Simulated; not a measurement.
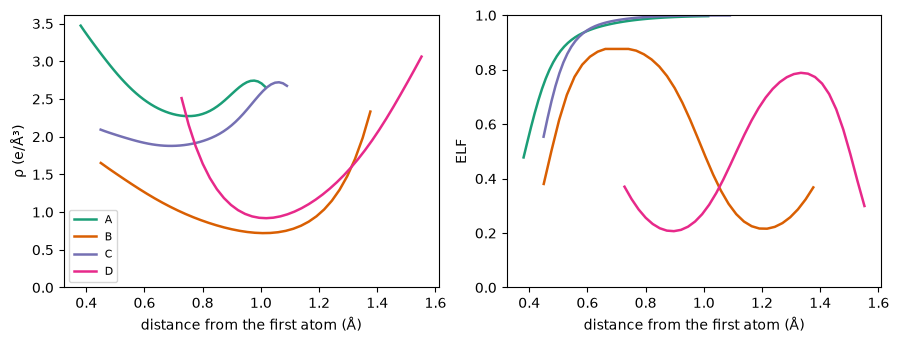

Figure 1: C2H8InN. Electron density and ELF along straight lines between neighbouring atoms. The curves leave out the atomic cores.

A transition-state structure; geometry: PBE0-D4/def2-TZVP; core potentials replace the inner electrons of In.

Theory: RKS PBE0-D4/def2-TZVPP.

The calculation's input:

```
crystal:
  periodic: [false, false, false]
  atoms:
    - {symbol: In, position_ang: [-0.580377, 0.445047, -0.488763]}
    - {symbol: C, position_ang: [0.577197, -1.509000, 0.580101]}
    - {symbol: N, position_ang: [-1.504636, -1.162453, -1.059210]}
    - {symbol: H, position_ang: [-0.530667, -1.621397, -0.262739]}
    - {symbol: C, position_ang: [0.313381, 2.291836, 0.034322]}
    - {symbol: H, position_ang: [0.495239, -1.121342, 1.602134]}
    - {symbol: H, position_ang: [1.574329, -1.271578, 0.192473]}
    - {symbol: H, position_ang: [0.554447, -2.600904, 0.680954]}
    - {symbol: H, position_ang: [-2.313384, -1.272542, -1.662872]}
    - {symbol: H, position_ang: [0.261383, 2.421816, 1.115461]}
    - {symbol: H, position_ang: [1.358148, 2.284806, -0.276770]}
    - {symbol: H, position_ang: [-0.205160, 3.115612, -0.455091]}
basis:
  gaussian: {orbitals: def2-TZVPP}
hamiltonian: {xc: pbe0, dispersion: d4}
output: {orbitals: {seedname: orbitals}}
```

Run with:

```sh
dft run in.yaml --threads 8 --pin off --events-out ev --progress --plain --max-ram 19148MiB
```

> Which curve belongs to which contact (C–H, C–In, In–N and N–H)? The first atom named is at distance zero.

Curve A: N–H (1.02 Å): ρ is about 2.8 e/Å³ halfway; the ELF climbs to about 1 towards the hydrogen, as it does in any bond to H; an ordinary covalent bond to hydrogen. Curve B: C–In (2.12 Å): ρ at the midpoint is about 0.73 e/Å³; the ELF peaks at about 0.90 in the valence shell of C, 0.7 Å from its nucleus, and drops to about 0.20 between the two atoms. Curve C: C–H (1.09 Å): the density is about 2 e/Å³ at the midpoint; the ELF climbs to about 1 towards the hydrogen: an ordinary covalent bond to hydrogen. Curve D: In–N (1.94 Å): the density is about 0.94 e/Å³ at the midpoint; the ELF peaks at about 0.80 in the valence shell of N, 0.6 Å from its nucleus, and drops to about 0.20 between the two atoms.

Time and hardware: the PBE0-D4/def2-TZVPP run behind this (12 atoms in its input) took 1.4 s on 8 threads of Arm Neoverse V2. The host was shared, so the time is rough. The program was a development build.
